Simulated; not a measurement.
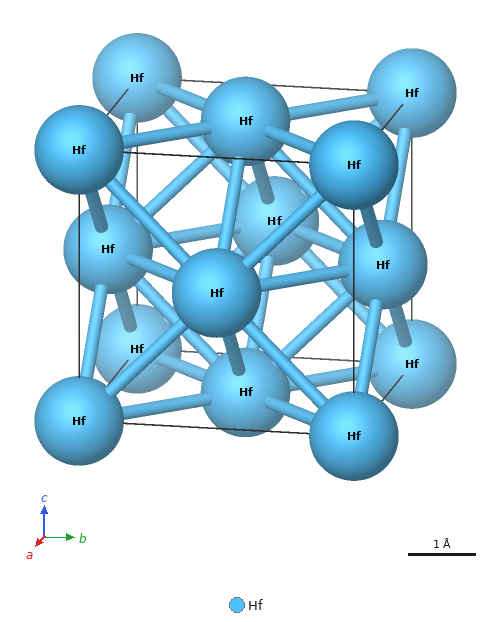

Fig. 1: The structure (ball-and-stick view of the cell 4 times as large as that of the calculation, set on its symmetry axes, seen slightly off an axis). An atom can appear more than once, as a periodic image.

# Single-point calculation of Hf

- system: Hf (Fm-3m, 1 atom in the cell)
- method: DFT, PBEsol, all-electron PAW with datasets made for the crystal, scalar-relativistic, no spin polarisation

Its volume is 0.88 times that of the source entry. It belongs to a series of runs on one base structure; here: volume scaled by 0.88, crystal datasets.

Output:
```
hamiltonian.pseudopotentials.datasets: crystal makes datasets for this crystal and solves the spheres of its atoms anew in each pass: cutoff 400.0 eV, the density's 1600.0 eV; recipe 0459b16ad0cd.33, for an error of 0.50 meV an atom under PBE, 0.5 meV for the cell; an energy difference from a run of another recipe may be off by several times the error for the cell, under r2SCAN by more, where some 0.1 meV an atom stays at smaller errors; Hf in spheres of 1.376 Å, 26 of its electrons in bands
band count auto-derived: 18 (N_el = 26.0; filled up to band 13; 17 by the electrons, moments and atoms)
Engine: dft, aarch64-unknown-linux-gnu
Pseudopotentials: kind: all_electron
Pseudopotential: Hf, paw, valence charge 26, recommended cutoff 400 eV (normal), crystal/all_electron/pbesol/scalar/gaussian/Hf, Koelling and Harmon's equation, gaussian nucleus
Functional definition: PBEsol
  exchange = pbesol_x
  correlation = pbesol_c
Crystal: 1 atoms, lattice volume = 18.971 Å³
Basis set: ecut = 400 eV, 331 PW (Γ), exchange–correlation on 40×40×40 points (8 copies of the dense FFT grid, shifted against one another)
Bands: 18, of which v1, the nominal top of the filled ones, is band 13 counted from 1 (12 counted from 0)
Symmetry: 48 space group operations
Space group: Fm-3m (ITA 225), of the structure as read, at distance tolerance 2.7e-5 Å
k-points: 145 of 4096
Non-local potential: Hf, projectors of the file, l = 0: 2, l = 1: 2, l = 2: 1, l = 3: 2
PAW form: soft (Blöchl's): semilocal exchange-correlation on the pseudo side does not see the compensation charge
PAW one-centre angular grid: Hf, 590 points (default); XC on its mesh's 1825 points in the sphere
Initial density: superposition of atomic densities (neutral atoms: chi_scale 0, normalization atom)
Initial wavefunctions: pseudopotential atomic-orbital guess
Functional: x = pbesol(κ = 0.804, μ = 0.12345679012345678), c = pbesol(β = 0.046)
iter 1 solved again at ethr=9.41e-4 eV; its pass at ethr=1.00e-1 eV (dr2=2.45e-1 eV) is discarded
SCF iter   1: F=—  HF=-410126.803811 eV  |F-HF|=—  |Δ(HF+E_count)|=         —  Δρ=3.26e-2  dr2=2.29e-1  ethr=9.41e-4  ⟨swp⟩=2.3  Hψ=12861  notcnv=0
preconditioner: auto → none  [metal: Δε(μ)=0.012 eV  Ē_g=20.126 eV  σ=0.050 eV  W_gap=0.06  n_scr=8 (ndim 8)  ℏωp=41.8 eV  f_vac=0.000  D(μ)=1.36/eV (n_scr^D=14)  sad-step TF]
SCF iter   2: F=—  HF=-410126.768716 eV  |F-HF|=—  |Δ(HF+E_count)|=   3.51e-2  Δρ=2.14e-2  dr2=9.98e-2  ethr=8.82e-4  ⟨swp⟩=2.0  Hψ=5225  notcnv=0  defer=1
iter 3 solved again at ethr=8.96e-6 eV; its pass at ethr=3.84e-4 eV (dr2=2.33e-3 eV) is discarded
SCF iter   3: F=—  HF=-410126.737477 eV  |F-HF|=—  |Δ(HF+E_count)|=   3.12e-2  Δρ=4.21e-3  dr2=2.33e-3  ethr=8.96e-6  ⟨swp⟩=2.0  Hψ=11803  notcnv=0
SCF iter   4: F=—  HF=-410126.740126 eV  |F-HF|=—  |Δ(HF+E_count)|=   2.65e-3  Δρ=2.20e-3  dr2=8.24e-4  ethr=8.96e-6  ⟨swp⟩=2.9  Hψ=4769  notcnv=0
SCF iter   5: F=—  HF=-410126.741175 eV  |F-HF|=—  |Δ(HF+E_count)|=   1.05e-3  Δρ=4.10e-4  dr2=3.30e-5  ethr=3.17e-6  ⟨swp⟩=3.0  Hψ=6479  notcnv=0
SCF iter   6: F=—  HF=-410126.740927 eV  |F-HF|=—  |Δ(HF+E_count)|=   2.48e-4  Δρ=1.21e-4  dr2=3.35e-6  ethr=1.27e-7  ⟨swp⟩=3.0  Hψ=7748  notcnv=0
SCF iter   7: F=—  HF=-410126.740895 eV  |F-HF|=—  |Δ(HF+E_count)|=   3.18e-5  Δρ=2.48e-5  dr2=1.40e-7  ethr=1.29e-8  ⟨swp⟩=3.0  Hψ=6438  notcnv=0
SCF iter   8: F=—  HF=-410126.740820 eV  |F-HF|=—  |Δ(HF+E_count)|=   7.48e-5  Δρ=4.39e-6  dr2=1.24e-9  ethr=5.39e-10  ⟨swp⟩=3.0  Hψ=6438  notcnv=0
SCF iter   9: F=-410126.740820 eV  HF=-410126.740820 eV  |F-HF|=5.65e-9  |Δ(HF+E_count)|=   2.86e-8  Δρ=5.41e-7  dr2=3.47e-11  ethr=4.76e-12  ⟨swp⟩=3.0  Hψ=6438  notcnv=0
SCF 1 converged in 9 iterations: F = -410126.740820 eV  dr2 = 3.47e-11
  greatest PAW one-centre occupation: 0.999 electrons in one spin orbital (limit 2), on the Hf atom at site 0 (counted from 0), in its partial waves of l = 3
SCF converged after 9 iterations
Free energy (F): -410126.740820 eV
Harris-Foulkes:  -410126.740820 eV  (|F-HF|=5.65e-9)
Internal energy: -410126.729459 eV  (E = F + TS)
E sigma→0 (E₀):  -410126.735140 eV
Entropy (-TS):   -0.011361 eV (-11.361 meV/atom)
Past the cutoff: the bands carry plane waves up to 1.75 times it, of which those up to 1.5 times it add -0.000526 eV an atom, each by itself; the spheres take 0.000391 eV an atom off the energy for waves past 1.75 times it
By the cutoff:   a pressure is off by up to 0.008 GPa (1.2 times the spheres' own share and the shells' term, over an atom's volume, and 0.004 GPa: a bound that held against runs at twice the plane waves)
Past the cutoffs: a stress includes 0.0004 GPa for waves and charges beyond them, in addition to the slope of what the spheres take
In the spheres:  the bands' charges fall short by 1.2e-6 e at most (sound up to 1e-3)
Fermi energy:    23.845182 eV
--- Per-component energies (eV) ---
  E_band       = 150.931566
  E_kinetic    = 243.449341
  E_local      = -3520.212731  (includes V_loc(G=0)·N_el)
  E_nonlocal   = -2178.458292
  E_hartree    = 1866.816434
  E_xc         = -84.119198
  E_vxc        = -109.883270  (∫ρ·V_xc dr)
  E_paw        = -417904.611035  (= ΣΔE_a)
  E_vpaw       = -14738.786087  (= ΣTr[D̂ρ^β])
  E_ewald      = -5270.783919
  E_smearing   = -0.011361  (= −TS)
  E_closure    = 16721.189942  (closes the sum)
  Σ components = -410126.740820   (vs F -410126.740820, Δ=0.00e0)
  The terms above E_closure are by the made datasets' own strengths, without shells solved beside the bands.
--- Forces (eV/Å), atoms counted from 1 ---
  atom   1  Hf     0.00000000     0.00000000    -0.00000000
  max |Σ_I F_I| component: 3.29e-32 eV/Å
--- Stress (GPa, compression-positive) ---
       17.174261       0.000000       0.000000
        0.000000      17.174261       0.000000
       -0.000000      -0.000000      17.174261
  P = ⅓ Tr σ = 17.1743 GPa (171.743 kbar)
--- Band table (eV; the first three rows and the last of 145) ---
  k-point 0: bands = ["-37.5291", "-5.5903", "-5.5903", "-5.5903", "12.5233", "12.5739", "12.5739", "12.5739", "12.6886", "12.6886", "12.6886", "16.0818", "25.2217", "25.2217", "25.2217", "28.6449"]
  k-point 1: bands = ["-37.5242", "-5.6490", "-5.5973", "-5.5973", "12.5266", "12.5729", "12.5764", "12.5764", "12.6840", "12.6840", "12.6888", "16.2498", "25.0571", "25.3039", "25.3039", "28.5485"]
  k-point 2: bands = ["-37.5101", "-5.8132", "-5.6172", "-5.6172", "12.5352", "12.5711", "12.5834", "12.5834", "12.6713", "12.6713", "12.6893", "16.7296", "24.6512", "25.5076", "25.5076", "28.3477"]
  k-point 144: bands = ["-37.3547", "-6.5031", "-6.5031", "-6.1123", "12.5866", "12.5866", "12.5903", "12.6266", "12.6266", "12.6302", "12.6600", "21.5560", "23.4034", "23.4034", "26.7011", "32.1289"]
```

The run was set up as follows.

Input file:
```yaml
crystal:
  lattice:
    - [0.0, 2.1168474778, 2.1168474778]
    - [2.1168474778, 0.0, 2.1168474778]
    - [2.1168474778, 2.1168474778, 0.0]
  atoms:
    - { symbol: Hf, position: [0.0, 0.0, 0.0] }
kpoints:
  mp_grid: { grid: [16, 16, 16] }
scf:
  occupations: { method: fermi_dirac, width: 0.05 }
hamiltonian:
  xc: pbesol
  pseudopotentials: { kind: all_electron, datasets: crystal }
output:
  forces: true
  stress: true
  eigenvalues: true
```

Launched with:
```bash
dft run input.yaml --threads 1 --pin off --max-ram 2048MiB --backend cpu --events-out ev --progress --plain --runs-dir out
```

Results in brief:

| quantity | value |
| --- | --- |
| outcome | converged |
| space group (tolerance 0.01 Å) | Fm-3m (225) |
| electrons in bands (core shells apart) | 26 |
| free energy | −410126.7408 eV |
| Fermi energy | 23.845 eV |
| pressure | 17.17 GPa |
| largest force (length of the vector) | under 0.001 eV/Å |
| hardware | 1 thread of Arm Neoverse V1, 112 GiB of memory available, shared host |
| wall time | 14 s |
| peak memory | 0.47 GiB |

Remarks:

Spin–orbit coupling is left out, which matters for Hf. The cell is under a pressure of 17.2 GPa at this level, so it is not at its equilibrium volume.
